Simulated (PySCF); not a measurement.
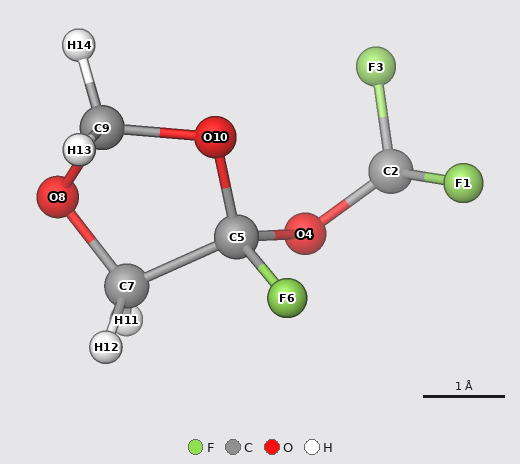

Fig. 1: The structure (ball-and-stick view, seen at a tilt; atoms are numbered from 1 in the order of the input). Bond lengths as drawn: C–C 1.54 Å, C–F 1.33 to 1.37 Å, C–H 1.09 to 1.10 Å and C–O 1.32 to 1.42 Å.

EPR calculation, with input and output: C$_{4}$H$_{4}$F$_{3}$O$_{3}$

System: C$_{4}$H$_{4}$F$_{3}$O$_{3}$, multiplicity 2, SMILES F[C](F)O[C@]1(F)COCO1.
Method: UKS B3LYP, pcH-1 on C F H O, non-relativistic, mean-field spin-orbit, GIAO (PySCF 2.14.0).

It belongs to a series of runs on one base structure; here: H removed from sp3 C.

### Log
```
UKS, coarse grid
  cycle   1  E = -679.69679900  |g| = 9.26e-01
  cycle   2  E = -679.32472071  |g| = 1.44e+00
  cycle   3  E = -679.97055525  |g| = 7.96e-02
  cycle   4  E = -679.97141777  |g| = 6.51e-02
  cycle   5  E = -679.97276481  |g| = 1.00e-02
  cycle   6  E = -679.97279725  |g| = 3.98e-03
  cycle   7  E = -679.97280448  |g| = 1.27e-03
  cycle   8  E = -679.97280524  |g| = 6.91e-04
UKS, final grid
  cycle   1  E = -679.97281300  |g| = 1.05e-03
  cycle   2  E = -679.97281243  |g| = 1.71e-03
  cycle   3  E = -679.97281335  |g| = 9.53e-05
  cycle   4  E = -679.97281335  |g| = 2.22e-05
E = -679.97281335 Eh   <S^2> = 0.7520 (exact 0.7500)
g shifts (ppm)      1          2          3
  rmc          -275       -275       -275
  gc             23        -70        -55
  oz_so        -245       1970       2260
  total        -497       1625       1931
hyperfine (MHz)  atom isotope    a_iso     a_fc   dipolar eigenvalues
    0   19F     305.02     305.02   -221.50   -199.79    421.28
    1   13C     591.62     591.62    -75.99    -75.69    151.68
    2   19F     335.82     335.82   -233.12   -211.82    444.95
    3   17O    -157.76    -157.76     -9.36      4.41      4.95
    4   13C      67.72      67.72     -7.60     -7.10     14.69
    5   19F       9.73       9.73    -12.02     -9.39     21.42
    6   13C       0.77       0.77     -0.68     -0.51      1.19
    7   17O      -0.04      -0.04     -0.37      0.16      0.21
    8   13C       1.32       1.32     -0.43     -0.38      0.81
    9   17O      -3.92      -3.92     -2.53      0.98      1.55
   10    1H       0.44       0.44     -1.60     -1.27      2.87
   11    1H       2.04       2.04     -1.04     -0.93      1.97
   12    1H       0.39       0.39     -0.73     -0.69      1.41
   13    1H      -0.26      -0.26     -0.88     -0.70      1.57
```

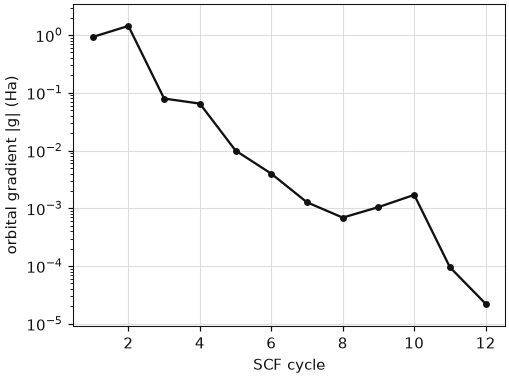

Fig. 2: Convergence of the self-consistent field: orbital gradient |g| against the SCF cycle. All cycles printed in the log are drawn one after another.

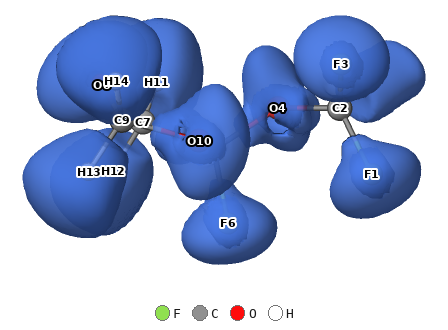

Fig. 3: Isosurface of the ELF at 0.75 (blue), seen from the side. Core shells and regions of very low density are left out.

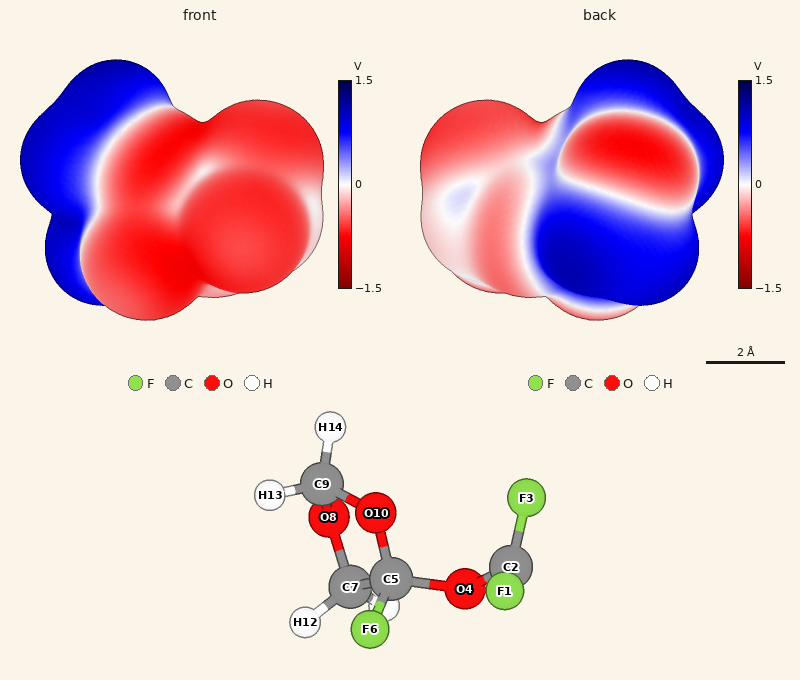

Fig. 4: The electrostatic potential painted on the density surface at 0.001 e/bohr³, seen at a tilt and from behind; the colour scale runs from red (negative) to blue (positive). The bare structure is drawn below in the same view. A positive charge is drawn to the negative regions and a negative charge to the positive ones.

This output came from the following input.

### Input
```
{"job": {"kind": "epr", "basis": "pcH-1"}, "charge": 0, "multiplicity": 2}
F      2.979741     0.963840     0.365819
C      2.414319     0.226145    -0.590674
F      2.201429     0.991105    -1.668625
O      1.469495    -0.634296    -0.257013
C      0.311072    -0.190845     0.434448
F      0.679288     0.005009     1.738393
C     -0.814862    -1.240820     0.335831
O     -1.739425    -0.624131    -0.521592
C     -1.581107     0.744101    -0.327425
O     -0.196963     0.957190    -0.091270
H     -0.470856    -2.173092    -0.108040
H     -1.228079    -1.410763     1.338530
H     -2.149331     1.102102     0.548618
H     -1.875399     1.283982    -1.229121
```

The first line tells a small driver script what to run in PySCF; the rest is the geometry in Å.

Run as:
```bash
OMP_NUM_THREADS=1 python <driver script> task.json out
```

### Results in brief

```tsv
quantity	value
outcome	converged
total energy	−679.972813 hartree
⟨S²⟩	0.752
isotropic g	2.0033
hardware	1 CPU thread, shared host
wall time	2.9 min
peak memory	1 GiB
```

Hardware: one thread of AMD EPYC. The machine was shared with other jobs.
